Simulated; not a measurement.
# 1T-HfO2 on NbC(111): work function and capacitance, part 3 of 7

Aim: how a film of 1T-HfO2 changes the work function of NbC(111), and how thick it looks to a field.

Plane-wave DFT, PBEsol, built-in PAW.

So far, work function, upper face (eV): step 2 (the bare metal) 4.42; step 3 (10 atoms, units 1) 4.04.

**6. Response with the atoms held, 10 atoms, units 1**

This step: plane-wave DFT, PBEsol, built-in PAW; a film on a metal in a field, atoms held.

The two fields give this film's response with the atoms held: the electronic part.

Numbers from this step:

```
equivalent conductor thickness p/(ε₀AE) : 14.76 Å
distance between the outer atoms        : 12.67 Å
vacuum-equivalent thickness             : 0.07363 Å
film thickness                          : 5.210 Å
```

Local field over the applied field, running mean. From the potentials at -0.1 and 0.1 V/Å; running mean over 2.53 and then 5.419 Å. Table of local field over applied field by z:

```csv
z (Å),local field over applied field
5.0,0.829
7.5,0.379
10.0,0.0304
12.5,9.9e-4
15.0,0.00537
17.5,0.0970
20.0,0.249
22.5,0.584
25.0,0.926
```

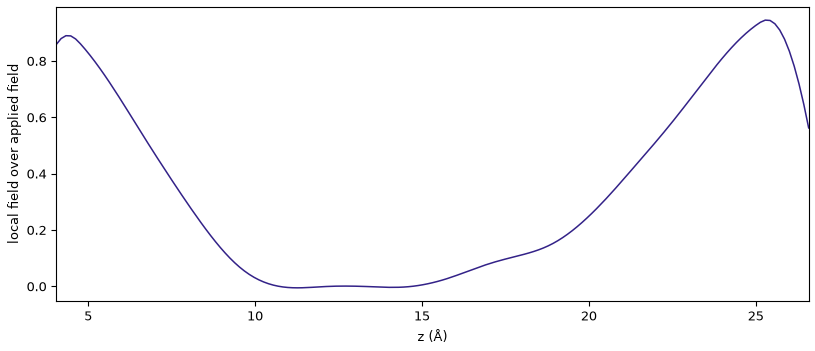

Local field over applied field against z.

The induced electron density oscillates, so the rows of the table below give means over windows of 2.5 Å about each position, cut where the curve ends. Its maxima inside the range that stand out by 2 % of the span (Å: e/Å³ per V/Å): 7.5: 0.00370, 14.0: 5.5e-5, 16.8: 7.1e-4, 19.1: 0.00123, 19.9: 0.00118, 21.8: -0.00134. Its minima: 8.5: -0.00134, 14.6: -1.2e-4, 17.8: -0.00235, 19.7: 2.5e-4, 21.5: -0.00178, 22.4: -0.00354.

Electrons, planar mean, per unit field. Table of induced electron density by z; means over each step:

```csv
z (Å),induced electron density (e/Å³ per V/Å)
5.0,3.9e-4
7.5,0.00198
10.0,-1.3e-4
12.5,2.9e-6
15.0,3.8e-5
17.5,-7.9e-4
20.0,4.5e-4
22.5,-0.00186
25.0,-5.5e-5
```

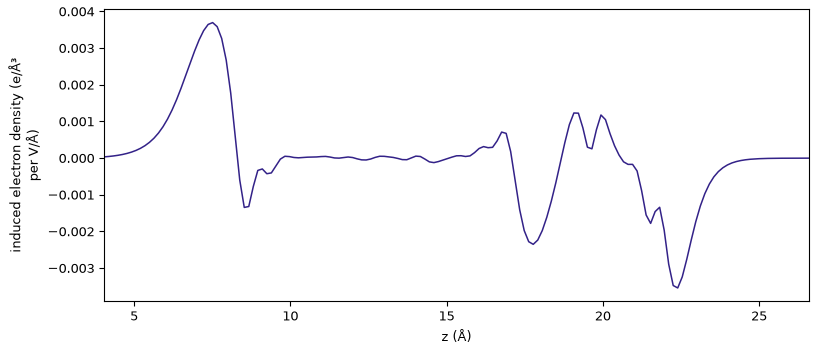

Induced electron density, plotted against z.

By hand: between -0.1 and 0.1 V/Å the dipole changes by 0.1484 e·Å, a slope of 0.7418 e·Å²/V. A perfect conductor of thickness t has p = ε₀AEt, so t = 180.95 × 0.7418 / 9.091 = 14.76 Å (e/ε₀ = 180.95 V·Å, A in Å²).

From the metal's top layer to the film's top atom it is 5.2 Å, gap included. Seen from far outside, the potential is that of a bare conductor whose surface lies 0.07 Å under the top atom: the vacuum-equivalent thickness, 0.07 Å.

**7. Relaxing in the field, 10 atoms, units 1, field 0.1 V/Å**

This step: plane-wave DFT, PBEsol, built-in PAW.

Now the atoms may follow the field. A weak field makes forces of meV/Å to tens of meV/Å, so the force tolerance is set well below the usual one.

Contents of input.yaml:

```yaml
crystal:
  lattice:
    - [3.24, 0.0, 0.0]
    - [-1.62, 2.8059223083, 0.0]
    - [0.0, 0.0, 31.2090170808]
  atoms:
    - { symbol: Nb, position: [0.6666666667, 0.3333333333, 0.2883781946] }
    - { symbol: C, position: [0.0, 0.0, 0.328913628] }
    - { symbol: Nb, position: [0.3333333333, 0.6666666667, 0.3694490614] }
    - { symbol: C, position: [0.6666666667, 0.3333333333, 0.4103583313] }
    - { symbol: Nb, position: [0.0, 0.0, 0.451458067] }
    - { symbol: C, position: [0.3333333333, 0.6666666667, 0.4934512561] }
    - { symbol: Nb, position: [0.6666666667, 0.3333333333, 0.5273496804] }
    - { symbol: O, position: [0.0, 1.0, 0.6332460154] }
    - { symbol: Hf, position: [0.3333333333, 0.6666666667, 0.6637377321] }
    - { symbol: O, position: [0.6666666667, 0.3333333333, 0.6943043439] }
kpoints:
  mp_grid: { grid: [12, 12, 1] }
hamiltonian:
  xc: pbesol
scf:
  occupations: { method: fermi_dirac, width: 0.1 }
  convergence: { dr2_threshold: 1.0e-10 }
efield:
  axis: 3
  dipole_correction: true
  ramp_position: 0.9345
  ramp_width: 0.0867
  amplitude: 0.1
relax:
  f_tol: 0.001
  max_steps: 60
  constraints: [{ sites: [0, 1, 2] }]
output:
  write_potential: true
  write_density: true
  volumetric_format: npy
```

Started as:

```
dft run input.yaml --threads 4 --pin off --max-ram 8192MiB --backend cpu --events-out ev --progress --plain --runs-dir out
```

Numbers of over 12 decimals in the logs are rounded to 6 here.

Log:

```text
[...]
Crystal: 10 atoms, lattice volume = 283.727 Å³
Basis set: ecut = 420 eV, 5697 PW (Γ), exchange–correlation on 48×48×432 points (8 copies of the dense FFT grid, shifted against one another)
Bands: 62, of which v1, the nominal top of the filled ones, is band 51 counted from 1 (50 counted from 0)
Symmetry: 6 space group operations
[...]
k-points: 19 of 144 (time reversal used)
[...]
SCF iter   1: F=—  HF=-35464.516389 eV  |F-HF|=—  |Δ(HF+E_count)|=         —  Δρ=1.20e-1  dr2=9.70e1  ethr=3.10e-3  p=0.077 e·Å  D=4.92e-2 V/Å  ΔV_dip=-1.53 eV  dr2_dipole=1.89e0  V_vac-E_F(+/−)=6.62/5.37 eV  ⟨swp⟩=8.1  Hψ=5781  notcnv=0
[...]
SCF iter  19: F=-35447.609598 eV  HF=-35447.609598 eV  |F-HF|=7.28e-12  |Δ(HF+E_count)|=  4.37e-11  Δρ=5.35e-8  dr2=3.52e-11  ethr=1.00e-12  p=0.100 e·Å  D=6.37e-2 V/Å  ΔV_dip=-1.99 eV  dr2_dipole=2.51e-12  V_vac-E_F(+/−)=4.72/3.93 eV  ⟨swp⟩=7.6  Hψ=6491  notcnv=0
SCF 1 converged in 19 iterations: F = -35447.609598 eV  dr2 = 3.52e-11
[...]
relax step   1: F+E_penalty+E_count = -35447.60959847 eV  Δ(F+E_penalty+E_count) = +0.000e0 eV  max|allowed force component| = 8.029e-2 eV/Å  Δτ_max = 0.0000 Å  (19 SCF iters, accepted)
[...]
SCF iter  11: F=-35447.609743 eV  HF=-35447.609743 eV  |F-HF|=2.18e-11  |Δ(HF+E_count)|=  9.46e-11  Δρ=3.13e-8  dr2=1.92e-12  ethr=1.00e-12  p=0.103 e·Å  D=6.56e-2 V/Å  ΔV_dip=-2.05 eV  dr2_dipole=1.04e-13  V_vac-E_F(+/−)=4.66/3.93 eV  ⟨swp⟩=7.7  Hψ=6704  notcnv=0
SCF 2 converged in 11 iterations: F = -35447.609743 eV  dr2 = 1.92e-12
relax step   2: F+E_penalty+E_count = -35447.60974259 eV  Δ(F+E_penalty+E_count) = -1.441e-4 eV  max|allowed force component| = 1.106e-2 eV/Å  Δτ_max = 0.0101 Å  (11 SCF iters, accepted)
SCF iter   1: F=—  HF=-35447.609900 eV  |F-HF|=—  |Δ(HF+E_count)|=         —  Δρ=4.30e-4  dr2=4.38e-4  ethr=7.93e-6  p=0.103 e·Å  D=6.56e-2 V/Å  ΔV_dip=-2.05 eV  dr2_dipole=1.15e-5  V_vac-E_F(+/−)=4.66/3.93 eV  ⟨swp⟩=2.2  Hψ=2265  notcnv=0
[...]
SCF iter  11: F=-35447.609759 eV  HF=-35447.609759 eV  |F-HF|=9.46e-11  |Δ(HF+E_count)|=  1.60e-10  Δρ=3.09e-8  dr2=3.87e-12  ethr=1.00e-12  p=0.103 e·Å  D=6.56e-2 V/Å  ΔV_dip=-2.05 eV  dr2_dipole=1.86e-13  V_vac-E_F(+/−)=4.66/3.93 eV  ⟨swp⟩=7.5  Hψ=6580  notcnv=0
SCF 3 converged in 11 iterations: F = -35447.609759 eV  dr2 = 3.87e-12
relax step   3: F+E_penalty+E_count = -35447.60975936 eV  Δ(F+E_penalty+E_count) = -1.676e-5 eV  max|allowed force component| = 5.685e-3 eV/Å  Δτ_max = 0.0075 Å  (11 SCF iters, accepted)
[...]
relax step   4: F+E_penalty+E_count = -35447.60979463 eV  Δ(F+E_penalty+E_count) = -3.528e-5 eV  max|allowed force component| = 7.172e-3 eV/Å  Δτ_max = 0.0330 Å  (12 SCF iters, accepted)
[...]
relax step   5: F+E_penalty+E_count = -35447.60979747 eV  Δ(F+E_penalty+E_count) = -2.841e-6 eV  max|allowed force component| = 2.217e-3 eV/Å  Δτ_max = 0.0077 Å  (10 SCF iters, accepted)
SCF iter   1: F=—  HF=-35447.609785 eV  |F-HF|=—  |Δ(HF+E_count)|=         —  Δρ=6.06e-5  dr2=1.29e-5  ethr=9.09e-8  p=0.104 e·Å  D=6.62e-2 V/Å  ΔV_dip=-2.07 eV  dr2_dipole=2.00e-8  V_vac-E_F(+/−)=4.65/3.93 eV  ⟨swp⟩=2.5  Hψ=2113  notcnv=0
[...]
SCF iter   8: F=-35447.609798 eV  HF=-35447.609798 eV  |F-HF|=3.35e-10  |Δ(HF+E_count)|=  4.37e-11  Δρ=1.00e-7  dr2=7.99e-11  ethr=1.00e-12  p=0.104 e·Å  D=6.62e-2 V/Å  ΔV_dip=-2.07 eV  dr2_dipole=3.99e-12  V_vac-E_F(+/−)=4.64/3.93 eV  ⟨swp⟩=8.3  Hψ=7464  notcnv=0
SCF 6 converged in 8 iterations: F = -35447.609798 eV  dr2 = 7.99e-11
relax step   6: F+E_penalty+E_count = -35447.60979772 eV  Δ(F+E_penalty+E_count) = -2.491e-7 eV  max|allowed force component| = 7.813e-4 eV/Å  Δτ_max = 0.0010 Å  (8 SCF iters, accepted)
[...]
SCF converged after 8 iterations
Free energy (F): -35447.609798 eV
[...]
Internal energy: -35447.480397 eV  (E = F + TS)
E sigma→0 (E₀):  -35447.545097 eV
Entropy (-TS):   -0.129401 eV (-12.940 meV/atom)
Fermi energy:    5.224104 eV
Dipole field:    D = 0.066221 V/Å  (p = 0.103833 e·Å, saw-weighted, corrected)
Work function:   not extracted (applied field tilts the vacuum); planar V_es + V_field profile in the machine report
[...]
--- Forces (eV/Å), atoms counted from 1 ---
  atom   1  Nb     0.00000000    -0.00000000     2.16181560
  atom   2  C     -0.00000000     0.00000000    -1.41219901
  atom   3  Nb    -0.00000000     0.00000000    -0.74977904
  atom   4  C      0.00000000    -0.00000000    -0.00003574
  atom   5  Nb     0.00000000    -0.00000000     0.00078134
  atom   6  C     -0.00000000    -0.00000000    -0.00057306
  atom   7  Nb     0.00000000     0.00000000    -0.00001998
  atom   8  O      0.00000000     0.00000000     0.00007969
  atom   9  Hf     0.00000000    -0.00000000    -0.00007499
  atom  10  O      0.00000000    -0.00000000     0.00001130
  max |Σ_I F_I| component: 6.11e-6 eV/Å
--- Band table (eV; the first three rows and the last of 19) ---
  k-point 0: bands = [... 47 lower, 4.2432, 4.2432, 4.4650, 4.8190, 4.9387, 5.3090, 5.3090, 5.9751, ... 7 higher]
  k-point 1: bands = [... 47 lower, 4.0149, 4.4281, 4.4502, 4.8961, 4.9178, 5.3361, 5.3580, 5.7659, ... 7 higher]
  k-point 2: bands = [... 47 lower, 3.4464, 4.3995, 4.5885, 4.8991, 5.0104, 5.4730, 5.5782, 5.8819, ... 7 higher]
  k-point 18: bands = [... 47 lower, 4.3464, 4.5710, 4.7850, 4.8691, 5.9110, 6.3671, 6.6555, 6.7240, ... 7 higher]
--- Relaxed structure (6 steps of the walk, 6 accepted, 0 SCFs on fresh bases) ---
  F+E_penalty+E_count = -35447.60979772 eV   max|allowed force component| = 7.813e-4 eV/Å
  atoms:
    - { symbol: Nb, position: [0.666667, 0.333333, 0.2883781946] }
[...]
- { symbol: Nb, position: [0.333333, 0.666667, 0.3694490614] }
    - { symbol: C, position: [0.666667, 0.333333, 0.410364] }
    - { symbol: Nb, position: [-1.3878799776369693e-17, -2.220446049258391e-17, 0.451457] }
    - { symbol: C, position: [0.333333, 0.666667, 0.493465] }
    - { symbol: Nb, position: [0.666667, 0.333333, 0.527344] }
    - { symbol: O, position: [0.0, 1.0, 0.631387] }
    - { symbol: Hf, position: [0.333333, 0.666667, 0.661966] }
    - { symbol: O, position: [0.666667, 0.333333, 0.692424] }
```

Run time: 2.8 min. Hardware: 4 threads of AMD EPYC (Zen 3), shared host; peak memory 0.87 GiB.

The steps of the relaxation:

```csv
step,energy less that of the first step (eV),largest force component (eV/Å)
1,0.0000,0.0803
2,-0.0001,0.0111
3,-0.0002,0.0057
4,-0.0002,0.0072
5,-0.0002,0.0022
6,-0.0002,0.0008
```

The run keeps the 6 symmetry operations that it works with, so distortions that break them were not tested.

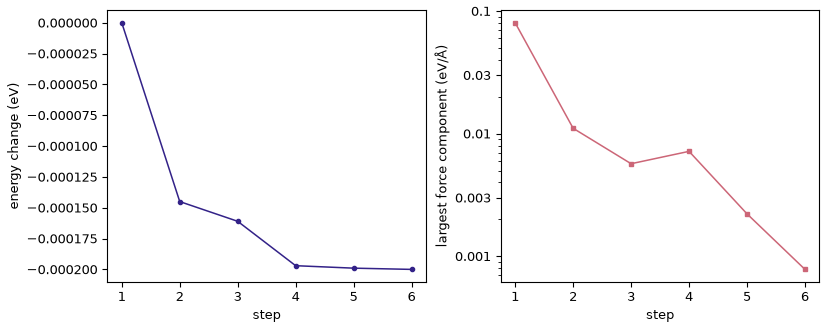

Energy and largest force along the relaxation.

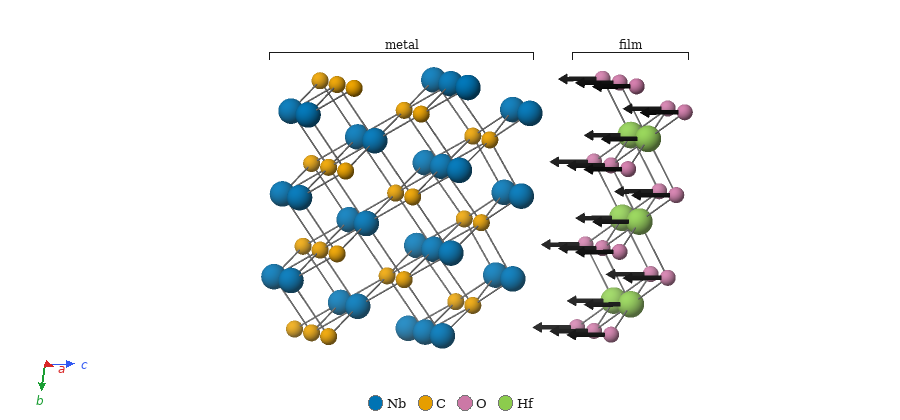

Displacements in the relaxation, exaggerated; the longest in the cell stands for 0.06 Å. Bonds to atoms that aren't drawn are left out. 2×3×1 cells are drawn. Some periodic images of atoms are drawn too.

The atoms that moved most (Å):

```csv
atom,dx,dy,dz,length
O10,0.000,0.000,-0.059,0.059
O8,0.000,0.000,-0.058,0.058
Hf9,0.000,0.000,-0.055,0.055
```

The relaxed structure:

```xyz
10
Lattice="3.2400 0.0000 0.0000 -1.6200 2.8059 0.0000 0.0000 0.0000 31.2090" Properties=species:S:1:pos:R:3
Nb    1.6200    0.9353    9.0000
C     0.0000    0.0000   10.2651
Nb    0.0000    1.8706   11.5301
C     1.6200    0.9353   12.8070
Nb    0.0000    0.0000   14.0895
C     0.0000    1.8706   15.4005
Nb    1.6200    0.9353   16.4579
O    -1.6200    2.8059   19.7050
Hf    0.0000    1.8706   20.6593
O     1.6200    0.9353   21.6099
```

This step gave:

| Item | Value |
| --- | --- |
| energy at zero smearing | -35447.5451 eV |
| dipole along the normal | 0.1038 e·Å |

The relaxation took 6 steps and lowered the energy by 2.0e-4 eV; the largest force on the free atoms ends at 7.8e-4 eV/Å.

The dipole is 0.104 e·Å.

[end of part 3 of 7]

[Logs are printed without paths, hosts, clocks, repeated set-up lines and the standing remarks that a program may print on its own settings, such as how far it seeks lower states.]

[Hosts, paths, dates, database ids (printed as entryN), source tags and the programs' standing remarks are cut or masked in the printed files.]

[Maps of the electrostatic potential energy from the program leave out the sawtooth potential of an applied field or a dipole correction, so their vacuum need not be flat; planar profiles and work functions include it.]
